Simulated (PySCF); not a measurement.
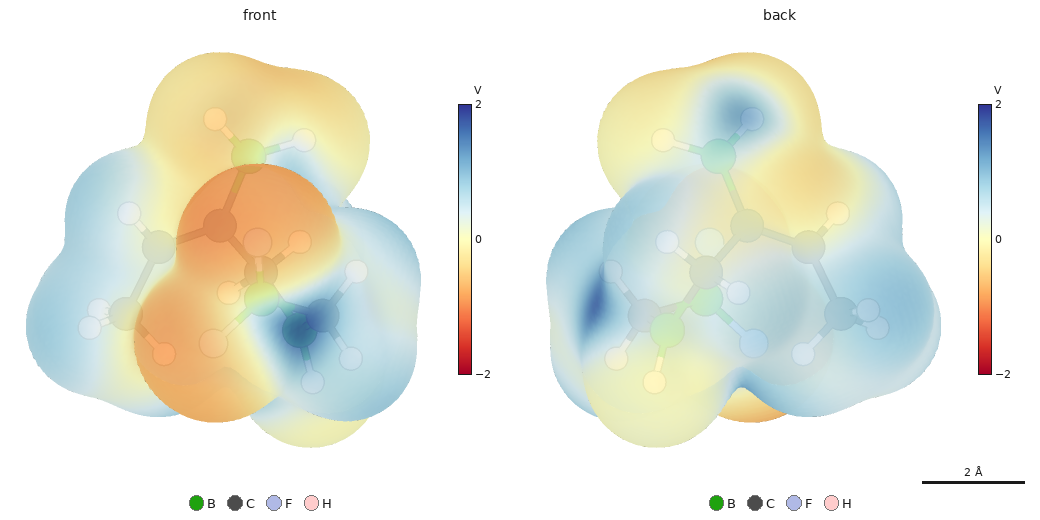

*C$_{5}$H$_{11}$B$_{3}$F$_{2}$ (SMILES B/C(=C/C)CBCB(F)F). The electrostatic potential painted on the density surface at 0.002 e/bohr³, seen from the front and from behind; the colour scale runs from red (negative) to blue (positive).*

Geometry: GFN2-xTB.

Computed with PBE0/pcSseg-1, SCF density, gas phase, non-relativistic (PySCF).

```xyz
21

B    -0.3363    2.2061    0.6807
C    -0.5646    0.9583   -0.1936
C    -1.5718    0.1049    0.0825
C    -1.8752   -1.1550   -0.6550
C     0.3705    0.6335   -1.3395
B     1.4669   -0.4368   -0.9711
C     1.9516   -0.5294    0.5308
B     0.8010   -0.8661    1.5509
F     0.4985   -0.1169    2.5976
F     0.1434   -2.0155    1.5312
H    -1.1077    2.4894    1.5116
H     0.6004    2.8876    0.5077
H    -2.2467    0.3457    0.8926
H    -2.4258   -1.8469   -0.0231
H    -0.9621   -1.6396   -0.9964
H    -2.4895   -0.9334   -1.5305
H     0.9055    1.5469   -1.6167
H    -0.2033    0.3490   -2.2244
H     1.9297   -1.1291   -1.7956
H     2.3651    0.4382    0.8197
H     2.7414   -1.2740    0.6403
```

> Which sites attract a positive test charge, and which a negative one?

A positive charge is drawn to the negative regions and a negative charge to the positive ones. The most negative region (about −0.9 V) lies over F9, the most positive (about +1.6 V) over B6 and B8.

> How polar is the molecule by this calculation?

Its dipole moment is 1.92 D.

Run time: the PBE0/pcSseg-1 NMR shielding run behind this (21 atoms in its input) took 46 s of wall time on one thread of Arm Neoverse V2, with a peak memory of 1 GiB. The host was shared, so the time is rough.
